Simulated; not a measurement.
**Mo wire along [110], 33 atoms a period: bands along the axis**

What gap, if any, does the Mo wire along [110], 33 atoms a period have, and how many channels would it open?

Program: an electronic-structure code. Level of theory: DFT PBE, plane waves, PAW; relaxation of a wire's period; PAW set soft_1, in the first sound run; inputs show where later runs differ. Results are calculated unless marked as measured.

## Step 1: Set-up

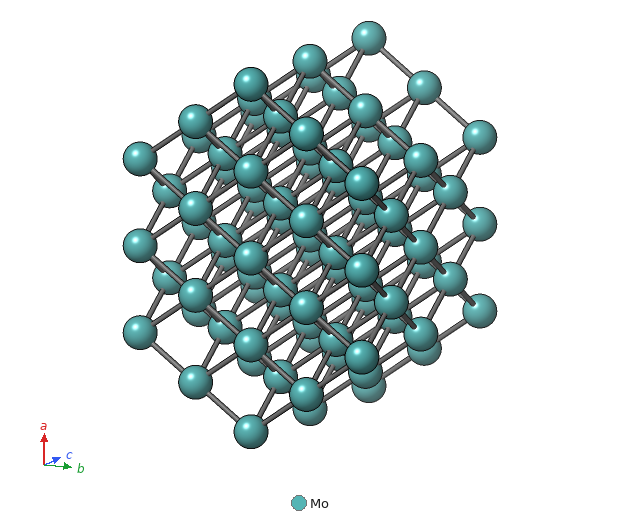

Start, viewed at a slant to the c axis; molybdenum teal. 1×1×2 cells are drawn. Some periodic images of atoms are drawn too.

The cell holds 33 atoms: 33 Mo. Its edges and angles: a = 19.440 Å, b = 15.738 Å, c = 4.469 Å, α = 90.0°, β = 90.0°, γ = 90.0°. Vacuum lies along a and b. The structure's axis is c.

## Step 2: The relaxed wire

Band widths follow the bond lengths, so the wire is relaxed first. The atoms and the third cell vector are free; the box across stays fixed as vacuum. A Fermi-Dirac smearing is set since the result may be a metal. The pressure printed is a third of the stress's trace over the whole box, vacuum included; only the stress along the axis is relaxed.

Contents of input.yaml:

```yaml
crystal:
  lattice:
    - [19.44, 0.0, 0.0]
    - [0.0, 15.738, 0.0]
    - [0.0, 0.0, 4.4689148571]
  atoms:
    - { symbol: Mo, position: [0.174897119, 0.49999459, 0.0] }
    - { symbol: Mo, position: [0.25617284, 0.641973077, 0.0] }
    - { symbol: Mo, position: [0.33744856, 0.49999459, 0.0] }
    - { symbol: Mo, position: [0.33744856, 0.783951564, 0.0] }
    - { symbol: Mo, position: [0.41872428, 0.641973077, 0.0] }
    - { symbol: Mo, position: [0.5, 0.49999459, 0.0] }
    - { symbol: Mo, position: [0.5, 0.783951564, 0.0] }
    - { symbol: Mo, position: [0.58127572, 0.641973077, 0.0] }
    - { symbol: Mo, position: [0.66255144, 0.49999459, 0.0] }
    - { symbol: Mo, position: [0.66255144, 0.783951564, 0.0] }
    - { symbol: Mo, position: [0.74382716, 0.641973077, 0.0] }
    - { symbol: Mo, position: [0.825102881, 0.49999459, 0.0] }
    - { symbol: Mo, position: [0.25617284, 0.49999459, 0.5] }
    - { symbol: Mo, position: [0.33744856, 0.358016103, 0.5] }
    - { symbol: Mo, position: [0.33744856, 0.641973077, 0.5] }
    - { symbol: Mo, position: [0.41872428, 0.216037616, 0.5] }
    - { symbol: Mo, position: [0.41872428, 0.49999459, 0.5] }
    - { symbol: Mo, position: [0.41872428, 0.783951564, 0.5] }
    - { symbol: Mo, position: [0.5, 0.358016103, 0.5] }
    - { symbol: Mo, position: [0.5, 0.641973077, 0.5] }
    - { symbol: Mo, position: [0.58127572, 0.216037616, 0.5] }
    - { symbol: Mo, position: [0.58127572, 0.49999459, 0.5] }
    - { symbol: Mo, position: [0.58127572, 0.783951564, 0.5] }
    - { symbol: Mo, position: [0.66255144, 0.358016103, 0.5] }
    - { symbol: Mo, position: [0.66255144, 0.641973077, 0.5] }
    - { symbol: Mo, position: [0.74382716, 0.49999459, 0.5] }
    - { symbol: Mo, position: [0.25617284, 0.358016103, 0.0] }
    - { symbol: Mo, position: [0.33744856, 0.216037616, 0.0] }
    - { symbol: Mo, position: [0.41872428, 0.358016103, 0.0] }
    - { symbol: Mo, position: [0.5, 0.216037616, 0.0] }
    - { symbol: Mo, position: [0.58127572, 0.358016103, 0.0] }
    - { symbol: Mo, position: [0.66255144, 0.216037616, 0.0] }
    - { symbol: Mo, position: [0.74382716, 0.358016103, 0.0] }
kpoints:
  mp_grid: { grid: [1, 1, 18] }
scf:
  occupations: { method: fermi_dirac, width: 0.05 }
hamiltonian:
  xc: pbe
  pseudopotentials: { kind: paw, paw: { folder: soft_1 } }
relax:
  cell: { fix: [a, b, alpha, beta, gamma] }
  max_steps: 45
  f_tol: 0.03
```

The run is started by

```bash
$ dft run input.yaml --threads 4 --pin off --max-ram 16384MiB --backend cpu --events-out ev --progress --plain --runs-dir out
```

Numbers of over 12 decimals in the logs are rounded to 6 here.

The log of the run:

```text
Engine: dft, aarch64-unknown-linux-gnu
Pseudopotentials: kind: paw
Pseudopotential: Mo, paw, valence charge 14, recommended cutoff 420 eV (normal), soft_1/Mo.paw
Functional definition: PBE
  parameter kappa = 0.804
  parameter beta = 0.066725
  exchange = pbe_x(kappa = kappa, mu = beta*pi^2/3)
  correlation = pbe_c(beta = beta)
Crystal: 33 atoms, lattice volume = 1367.250 Å³
Basis set: ecut = 420 eV, 26887 PW (Γ), exchange–correlation on 270×216×60 points (8 copies of the dense FFT grid, shifted against one another)
Bands: 278, of which v1, the nominal top of the filled ones, is band 231 counted from 1 (230 counted from 0)
Symmetry: 8 space group operations
Space group: Pmmm (ITA 47), of the structure as read, at distance tolerance 1.1e-4 Å
k-points: 10 of 18
Non-local potential: Mo, projectors of the file, l = 0: 3, l = 1: 2, l = 2: 2, l = 3: 1
PAW form: soft (Blöchl's): semilocal exchange-correlation on the pseudo side does not see the compensation charge
PAW one-centre angular grid: Mo, 590 points (default); XC on 64 Gauss nodes
Initial density: superposition of atomic densities (neutral atoms: chi_scale 0, normalization atom)
Initial wavefunctions: pseudopotential atomic-orbital guess
Functional: x = pbe(κ = 0.804, μ = 0.219515), c = pbe(β = 0.066725)
SCF iter   1: F=—  HF=-163546.594232 eV  |F-HF|=—  |Δ(HF+E_count)|=         —  Δρ=6.82e-2  dr2=3.29e2  ethr=3.10e-3  ⟨swp⟩=10.7  Hψ=12659  notcnv=0
preconditioner: auto → LDOS  [metal: Δε(μ)=0.032 eV  Ē_g=4.032 eV  σ=0.050 eV  W_gap=0.16  n_scr=282 (ndim 8)  ℏωp=14.1 eV  f_vac=0.480  D(μ)=33.03/eV (n_scr^D=224)  β→1.0]
SCF iter   2: F=—  HF=-163545.699755 eV  |F-HF|=—  |Δ(HF+E_count)|=   8.94e-1  Δρ=7.68e-2  dr2=5.38e2  ethr=3.10e-3  ⟨swp⟩=6.5  Hψ=8411  notcnv=0  defer=33
SCF iter   3: F=—  HF=-163514.137978 eV  |F-HF|=—  |Δ(HF+E_count)|=    3.16e1  Δρ=1.40e-2  dr2=9.18e0  ethr=3.10e-3  ⟨swp⟩=6.2  Hψ=8039  notcnv=0  defer=33
SCF iter   4: F=—  HF=-163513.400935 eV  |F-HF|=—  |Δ(HF+E_count)|=   7.37e-1  Δρ=4.37e-3  dr2=8.29e-1  ethr=1.99e-3  ⟨swp⟩=5.7  Hψ=3902  notcnv=0  defer=6
SCF iter   5: F=—  HF=-163513.351697 eV  |F-HF|=—  |Δ(HF+E_count)|=   4.92e-2  Δρ=1.67e-3  dr2=1.07e-1  ethr=1.79e-4  ⟨swp⟩=4.4  Hψ=4683  notcnv=0  defer=8
SCF iter   6: F=—  HF=-163513.351380 eV  |F-HF|=—  |Δ(HF+E_count)|=   3.18e-4  Δρ=9.52e-4  dr2=3.07e-2  ethr=2.31e-5  ⟨swp⟩=2.0  Hψ=4208  notcnv=0  defer=6
SCF iter   7: F=—  HF=-163513.349636 eV  |F-HF|=—  |Δ(HF+E_count)|=   1.74e-3  Δρ=3.34e-4  dr2=5.01e-3  ethr=6.65e-6  ⟨swp⟩=2.0  Hψ=3909  notcnv=0  defer=6
SCF iter   8: F=—  HF=-163513.349373 eV  |F-HF|=—  |Δ(HF+E_count)|=   2.64e-4  Δρ=1.42e-4  dr2=1.10e-3  ethr=1.09e-6  ⟨swp⟩=2.8  Hψ=3853  notcnv=0  defer=6
SCF iter   9: F=—  HF=-163513.349354 eV  |F-HF|=—  |Δ(HF+E_count)|=   1.87e-5  Δρ=5.66e-5  dr2=1.43e-4  ethr=2.39e-7  ⟨swp⟩=2.1  Hψ=3847  notcnv=0  defer=6
SCF iter  10: F=—  HF=-163513.349345 eV  |F-HF|=—  |Δ(HF+E_count)|=   9.36e-6  Δρ=2.34e-5  dr2=2.35e-5  ethr=3.10e-8  ⟨swp⟩=2.3  Hψ=3901  notcnv=0  defer=6
SCF iter  11: F=—  HF=-163513.350432 eV  |F-HF|=—  |Δ(HF+E_count)|=   1.09e-3  Δρ=9.27e-6  dr2=2.60e-6  ethr=5.08e-9  ⟨swp⟩=2.5  Hψ=4005  notcnv=0  defer=6
SCF iter  12: F=—  HF=-163513.350433 eV  |F-HF|=—  |Δ(HF+E_count)|=   1.02e-6  Δρ=4.93e-6  dr2=1.03e-6  ethr=5.62e-10  ⟨swp⟩=3.0  Hψ=4597  notcnv=0  defer=6
SCF iter  13: F=-163513.350433 eV  HF=-163513.350433 eV  |F-HF|=3.55e-8  |Δ(HF+E_count)|=   8.77e-8  Δρ=1.52e-6  dr2=8.24e-8  ethr=2.16e-11  ⟨swp⟩=3.9  Hψ=10355  notcnv=0
SCF 1 converged in 13 iterations: F = -163513.350433 eV  dr2 = 8.24e-8
  greatest PAW one-centre occupation: 0.999 electrons in one spin orbital (limit 2), on the Mo atom at site 8 (counted from 0), in its partial waves of l = 0
relax step   1: F+E_penalty+E_count = -163513.35043285 eV  Δ(F+E_penalty+E_count) = +0.000e0 eV  max|allowed force component| = 2.896e0 eV/Å  Δτ_max = 0.0000 Å  P = -6.026 GPa  Ω = 1367.250 Å³  fix = [a, b, alpha, beta, gamma]  reactions: a -5.430, b -5.796 GPa  (13 SCF iters, dr2 threshold 1.00e-7 eV, accepted)
Crystal: 33 atoms, lattice volume = 1325.726 Å³
Basis set: ecut = 420 eV, 25923 PW (Γ), exchange–correlation on 270×216×60 points (8 copies of the dense FFT grid, shifted against one another)
Initial density: handed on by an earlier stage of this run
Initial wavefunctions: those handed on with the density
iter 1 solved again at ethr=1.64e-3 eV; its pass at ethr=3.10e-3 eV (dr2=7.57e0 eV) is discarded
SCF iter   1: F=—  HF=-163517.554109 eV  |F-HF|=—  |Δ(HF+E_count)|=         —  Δρ=1.48e-2  dr2=7.66e0  ethr=1.64e-3  ⟨swp⟩=1.2  Hψ=17902  notcnv=0
preconditioner: auto → LDOS  [metal: Δε(μ)=0.011 eV  Ē_g=3.709 eV  σ=0.050 eV  W_gap=0.06  n_scr=286 (ndim 8)  ℏωp=14.4 eV  f_vac=0.504  D(μ)=41.41/eV (n_scr^D=306)  β→1.0]
SCF iter   2: F=—  HF=-163517.237009 eV  |F-HF|=—  |Δ(HF+E_count)|=   3.17e-1  Δρ=6.78e-3  dr2=1.86e0  ethr=1.64e-3  ⟨swp⟩=3.6  Hψ=4404  notcnv=0
SCF iter   3: F=—  HF=-163517.080670 eV  |F-HF|=—  |Δ(HF+E_count)|=   1.56e-1  Δρ=2.59e-3  dr2=3.40e-1  ethr=4.02e-4  ⟨swp⟩=3.0  Hψ=4909  notcnv=0  defer=30
SCF iter   4: F=—  HF=-163517.047435 eV  |F-HF|=—  |Δ(HF+E_count)|=   3.32e-2  Δρ=7.13e-4  dr2=2.35e-2  ethr=7.37e-5  ⟨swp⟩=2.1  Hψ=4178  notcnv=0  defer=30
SCF iter   5: F=—  HF=-163517.046277 eV  |F-HF|=—  |Δ(HF+E_count)|=   1.16e-3  Δρ=2.78e-4  dr2=3.81e-3  ethr=5.09e-6  ⟨swp⟩=3.3  Hψ=5140  notcnv=0  defer=30
SCF iter   6: F=—  HF=-163517.046331 eV  |F-HF|=—  |Δ(HF+E_count)|=   5.39e-5  Δρ=9.60e-5  dr2=3.84e-4  ethr=8.24e-7  ⟨swp⟩=2.0  Hψ=3724  notcnv=0  defer=30
SCF iter   7: F=—  HF=-163517.047524 eV  |F-HF|=—  |Δ(HF+E_count)|=   1.19e-3  Δρ=3.80e-5  dr2=3.66e-5  ethr=8.30e-8  ⟨swp⟩=2.0  Hψ=3905  notcnv=0  defer=30
SCF iter   8: F=—  HF=-163517.047534 eV  |F-HF|=—  |Δ(HF+E_count)|=   9.68e-6  Δρ=1.47e-5  dr2=7.66e-6  ethr=7.92e-9  ⟨swp⟩=2.3  Hψ=3867  notcnv=0  defer=30
SCF iter   9: F=-163517.047535 eV  HF=-163517.047535 eV  |F-HF|=4.29e-7  |Δ(HF+E_count)|=   1.29e-6  Δρ=5.10e-6  dr2=1.11e-6  ethr=7.14e-10  ⟨swp⟩=4.8  Hψ=8410  notcnv=0
SCF 2 converged in 9 iterations: F = -163517.047535 eV  dr2 = 1.11e-6
relax step   2: F+E_penalty+E_count = -163517.04753450 eV  Δ(F+E_penalty+E_count) = -3.697e0 eV  max|allowed force component| = 5.890e-1 eV/Å  Δτ_max = 0.1950 Å  P = -0.512 GPa  Ω = 1325.726 Å³  energy of the carried Pulay correction = +3.746e-3 eV  fix = [a, b, alpha, beta, gamma]  reactions: a -0.482, b -0.878 GPa  (9 SCF iters, dr2 threshold 3.30e-6 eV, accepted)
Crystal: 33 atoms, lattice volume = 1324.783 Å³
[...]
Initial wavefunctions: pseudopotential atomic-orbital guess (no wavefunctions were taken with the density)
iter 1 solved again at ethr=7.70e-7 eV; its pass at ethr=3.10e-3 eV (dr2=3.56e-3 eV) is discarded
SCF iter   1: F=—  HF=-163517.218117 eV  |F-HF|=—  |Δ(HF+E_count)|=         —  Δρ=4.60e-5  dr2=4.47e-6  ethr=7.70e-7  ⟨swp⟩=4.8  Hψ=20560  notcnv=0
eigensolver tolerance schedule: the retry pair's looser diagonalisation over-reported the residual by 794.06 of it (diagonalisation noise at 0.25 of the residual, at the tolerance the schedule requests for it); recorded, not acted on — ethr = c·dr2/N_el stays at c = 1.0e-1
preconditioner: auto → LDOS  [metal: Δε(μ)=0.014 eV  Ē_g=3.705 eV  σ=0.050 eV  W_gap=0.07  n_scr=286 (ndim 8)  ℏωp=14.3 eV  f_vac=0.505  D(μ)=41.25/eV (n_scr^D=306)  β→1.0]
SCF iter   2: F=—  HF=-163517.219094 eV  |F-HF|=—  |Δ(HF+E_count)|=   9.77e-4  Δρ=7.61e-6  dr2=4.93e-7  ethr=9.68e-10  ⟨swp⟩=4.0  Hψ=6968  notcnv=0
SCF iter   3: F=—  HF=-163517.219094 eV  |F-HF|=—  |Δ(HF+E_count)|=   1.11e-7  Δρ=2.69e-6  dr2=1.76e-7  ethr=1.07e-10  ⟨swp⟩=2.4  Hψ=5309  notcnv=0
SCF iter   4: F=—  HF=-163517.219094 eV  |F-HF|=—  |Δ(HF+E_count)|=   3.54e-8  Δρ=6.51e-7  dr2=8.37e-9  ethr=3.81e-11  ⟨swp⟩=3.1  Hψ=5089  notcnv=0
SCF iter   5: F=—  HF=-163517.219094 eV  |F-HF|=—  |Δ(HF+E_count)|=  8.73e-10  Δρ=1.87e-7  dr2=1.19e-9  ethr=1.81e-12  ⟨swp⟩=3.1  Hψ=5786  notcnv=0
SCF iter   6: F=-163517.219094 eV  HF=-163517.219094 eV  |F-HF|=4.66e-10  |Δ(HF+E_count)|=  2.33e-10  Δρ=9.50e-8  dr2=3.02e-10  ethr=1.00e-12  ⟨swp⟩=5.0  Hψ=9441  notcnv=0
SCF 8 converged in 6 iterations: F = -163517.219094 eV  dr2 = 3.02e-10
relax step   8: F+E_penalty+E_count = -163517.21909406 eV  Δ(F+E_penalty+E_count) = +4.049e-3 eV  max|allowed force component| = 2.186e-2 eV/Å  Δτ_max = 0.0000 Å  P = +0.002 GPa  Ω = 1327.047 Å³  fix = [a, b, alpha, beta, gamma]  reactions: a +0.002, b -0.036 GPa  stress off target by 4.05e-2 GPa on what of the cell is left free  SCF on the basis re-selected at this cell (its energy is not comparable with the rows above)  (6 SCF iters)
basis re-selected at this cell: Δ(F+E_penalty+E_count) = +4.049e-3 eV, ΔP = +0.003 GPa vs the last step (what re-selecting the basis moved, of the pressure what is left beyond the Pulay correction that the steps carried, after the strain that the cell walked since its last selection, with what the two solves' SCF thresholds leave and, on support functions, any second-order correction that the steps lacked; it is no m [...]
SCF converged after 6 iterations
Free energy (F): -163517.219094 eV
Harris-Foulkes:  -163517.219094 eV  (|F-HF|=4.66e-10)
Internal energy: -163516.888470 eV  (E = F + TS)
E sigma→0 (E₀):  -163517.053782 eV
Entropy (-TS):   -0.330624 eV (-10.019 meV/atom)
Fermi energy:    5.987112 eV
--- Per-component energies (eV) ---
  E_band       = -8734.742986
  E_kinetic    = 13932.837834
  E_local      = -313882.222510  (includes V_loc(G=0)·N_el)
  E_nonlocal   = 4937.136669
  E_hartree    = 149393.945881
  E_xc         = -5789.085494
  E_vxc        = -7213.806393  (∫ρ·V_xc dr)
  E_paw        = -106005.956003  (= ΣΔE_a)
  E_vpaw       = -5296.586693  (= ΣTr[D̂ρ^β])
  E_aug_tail   = 0.001638  (compensation charges beyond the density's cutoff)
  E_ewald      = 93896.453515
  E_smearing   = -0.330624  (= −TS)
  E_closure    = -0.000000  (closes the sum)
  Σ components = -163517.219094   (vs F -163517.219094, Δ=0.00e0)
--- Forces (eV/Å), atoms counted from 1 ---
  atom   1  Mo    -0.00350711    -0.00000000     0.00000000
  atom   2  Mo    -0.01695824    -0.01355002     0.00000000
  atom   3  Mo     0.00187850    -0.00000000    -0.00000000
  atom   4  Mo     0.02089353     0.01285626    -0.00000000
  atom   5  Mo    -0.00877639    -0.00911233     0.00000000
  atom   6  Mo     0.00000000     0.00000000     0.00000000
  atom   7  Mo    -0.00000000     0.00268548     0.00000000
  atom   8  Mo     0.00877639    -0.00911233    -0.00000000
  atom   9  Mo    -0.00187850    -0.00000000     0.00000000
  atom  10  Mo    -0.02089353     0.01285626     0.00000000
  atom  11  Mo     0.01695824    -0.01355002    -0.00000000
  atom  12  Mo     0.00350711     0.00000000    -0.00000000
  atom  13  Mo     0.01559416    -0.00000000    -0.00000000
  atom  14  Mo     0.00068096    -0.01029852    -0.00000000
  atom  15  Mo     0.00068096     0.01029852    -0.00000000
  atom  16  Mo    -0.00711131     0.00745535     0.00000000
  atom  17  Mo     0.00950974    -0.00000000    -0.00000000
  atom  18  Mo    -0.00711131    -0.00745535     0.00000000
  atom  19  Mo     0.00000000     0.02185529    -0.00000000
  atom  20  Mo    -0.00000000    -0.02185529     0.00000000
  atom  21  Mo     0.00711131     0.00745535    -0.00000000
  atom  22  Mo    -0.00950974     0.00000000     0.00000000
  atom  23  Mo     0.00711131    -0.00745535    -0.00000000
  atom  24  Mo    -0.00068096    -0.01029852     0.00000000
  atom  25  Mo    -0.00068096     0.01029852     0.00000000
  atom  26  Mo    -0.01559416     0.00000000     0.00000000
  atom  27  Mo    -0.01695824     0.01355002     0.00000000
  atom  28  Mo     0.02089353    -0.01285626    -0.00000000
  atom  29  Mo    -0.00877639     0.00911233     0.00000000
  atom  30  Mo     0.00000000    -0.00268548    -0.00000000
  atom  31  Mo     0.00877639     0.00911233    -0.00000000
  atom  32  Mo    -0.02089353    -0.01285626     0.00000000
  atom  33  Mo     0.01695824     0.01355002    -0.00000000
  max |Σ_I F_I| component: 1.39e-17 eV/Å
--- Stress (GPa, compression-positive) ---
        0.001614       0.000000      -0.000000
        0.000000      -0.035576      -0.000000
       -0.000000      -0.000000       0.040516
  P = ⅓ Tr σ = 0.0022 GPa (0.022 kbar)
--- Relaxed structure (7 steps of the walk, 6 accepted, 1 SCFs on fresh bases) ---
  F+E_penalty+E_count = -163517.21909406 eV   max|allowed force component| = 2.186e-2 eV/Å   (the final SCF, on the basis selected at the relaxed cell)
  cell:  # Å, volume = 1327.0471 Å³
    - [19.44, 0.0, 0.0]
    - [0.0, 15.738, 0.0]
    - [0.0, 0.0, 4.337511]
  atoms:
    - { symbol: Mo, position: [0.184000, 0.499995, 0.0] }
    - { symbol: Mo, position: [0.260317, 0.632056, 0.0] }
    - { symbol: Mo, position: [0.336302, 0.499995, 0.0] }
    - { symbol: Mo, position: [0.343392, 0.772487, 0.0] }
    - { symbol: Mo, position: [0.418618, 0.645258, 0.0] }
    - { symbol: Mo, position: [0.5, 0.499995, 0.0] }
    - { symbol: Mo, position: [0.5, 0.778989, 0.0] }
    - { symbol: Mo, position: [0.581382, 0.645258, 0.0] }
    - { symbol: Mo, position: [0.663698, 0.499995, 0.0] }
    - { symbol: Mo, position: [0.656608, 0.772487, 0.0] }
    - { symbol: Mo, position: [0.739683, 0.632056, 0.0] }
    - { symbol: Mo, position: [0.816000, 0.499995, 0.0] }
    - { symbol: Mo, position: [0.251927, 0.499995, 0.500000] }
    - { symbol: Mo, position: [0.335072, 0.357834, 0.500000] }
    - { symbol: Mo, position: [0.335072, 0.642156, 0.500000] }
    - { symbol: Mo, position: [0.419882, 0.218770, 0.500000] }
    - { symbol: Mo, position: [0.418526, 0.499995, 0.500000] }
    - { symbol: Mo, position: [0.419882, 0.781219, 0.500000] }
    - { symbol: Mo, position: [0.5, 0.354533, 0.500000] }
    - { symbol: Mo, position: [0.5, 0.645457, 0.500000] }
    - { symbol: Mo, position: [0.580118, 0.218770, 0.500000] }
    - { symbol: Mo, position: [0.581474, 0.499995, 0.500000] }
    - { symbol: Mo, position: [0.580118, 0.781219, 0.500000] }
    - { symbol: Mo, position: [0.664928, 0.357834, 0.500000] }
    - { symbol: Mo, position: [0.664928, 0.642156, 0.500000] }
    - { symbol: Mo, position: [0.748073, 0.499995, 0.500000] }
    - { symbol: Mo, position: [0.260317, 0.367933, 0.0] }
    - { symbol: Mo, position: [0.343392, 0.227502, 0.0] }
    - { symbol: Mo, position: [0.418618, 0.354731, 0.0] }
    - { symbol: Mo, position: [0.5, 0.221000, 0.0] }
    - { symbol: Mo, position: [0.581382, 0.354731, 0.0] }
    - { symbol: Mo, position: [0.656608, 0.227502, 0.0] }
    - { symbol: Mo, position: [0.739683, 0.367933, 0.0] }
```

The job ended after 21 min (4 threads of Arm Neoverse N1, shared host; peak memory 7.5 GiB).

The steps of the relaxation:

```
step  energy less that of the first step (eV)  largest force component (eV/Å)  pressure (GPa)  volume (Å³)
   1                                   0.0000                          2.8958           -6.03      1367.25
   2                                  -3.6971                          0.5890           -0.51      1325.73
   3                                  -3.7621                          0.5114            0.75      1324.78
   4                                  -3.4972                          0.9679            0.19      1320.08
   5                                  -3.8615                          0.0975            0.02      1325.04
   6                                  -3.8700                          0.0744           -0.02      1327.14
   7                                  -3.8727                          0.0219            0.00      1327.05
  8*                                  -3.8687                          0.0219            0.00      1327.05
```

Relaxation steps marked * repeat the geometry before them on a plane-wave basis chosen anew for their cell, so energy and pressure can jump there. Relaxation step 4 was tried and not accepted.

The run keeps the 8 symmetry operations that it works with, so distortions that break them were not tested.

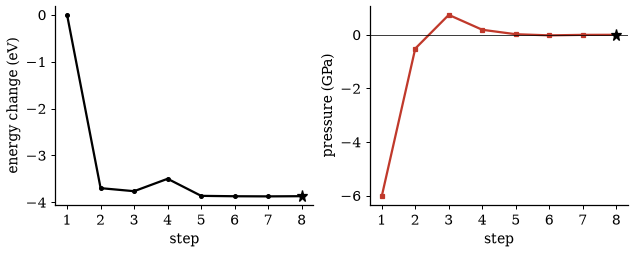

Energy and pressure along the relaxation. Stars mark steps on a basis chosen anew.

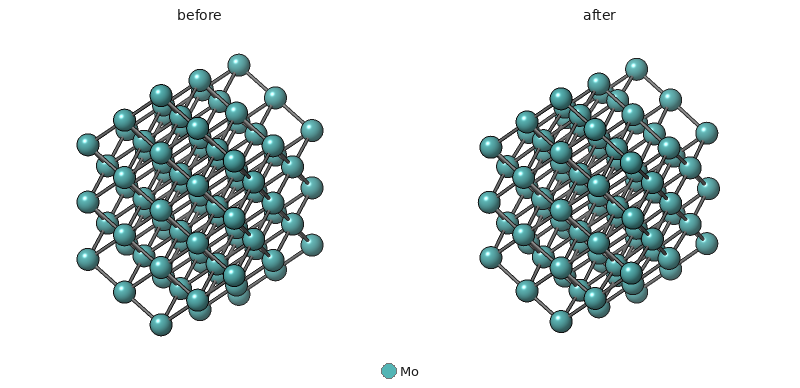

The structure before and after the relaxation, drawn at the same scale.

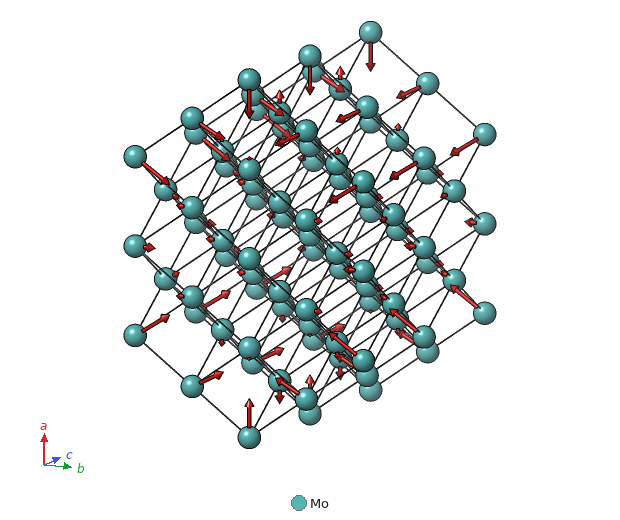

Displacements in the relaxation, exaggerated, measured against the changing cell; the longest in the cell stands for 0.21 Å. 1×1×2 cells are drawn. Some periodic images of atoms are drawn too.

| cell as run | before | after | change |
| --- | --- | --- | --- |
| c (Å) | 4.469 | 4.338 | -2.9 % |

The atoms that moved most (Å, along periodic axes as changes of fractional coordinates times the final cell, across vacuum about the mean position):

| atom | dx | dy | dz | length |
| --- | --- | --- | --- | --- |
| Mo28 | 0.116 | 0.180 | 0.000 | 0.214 |
| Mo32 | -0.116 | 0.180 | 0.000 | 0.214 |
| Mo4 | 0.116 | -0.180 | 0.000 | 0.214 |
| Mo10 | -0.116 | -0.180 | 0.000 | 0.214 |
| Mo12 | -0.177 | 0.000 | 0.000 | 0.177 |
| Mo1 | 0.177 | 0.000 | 0.000 | 0.177 |
| Mo27 | 0.081 | 0.156 | 0.000 | 0.176 |
| Mo33 | -0.081 | 0.156 | 0.000 | 0.176 |

This step gave:

```yaml
energy_at_zero_smearing: -163517.0538 eV
cell_length_along_the_wire: 4.338 Å
```

The cell's length comes to 4.338 Å with spin left out.

[end of part 1 of 2]

[Logs are printed without paths, hosts, clocks, repeated set-up lines and the standing remarks that a program may print on its own settings, such as how far it seeks lower states.]

[Hosts, paths, dates, database ids (printed as entryN), source tags and the programs' standing remarks are cut or masked in the printed files.]
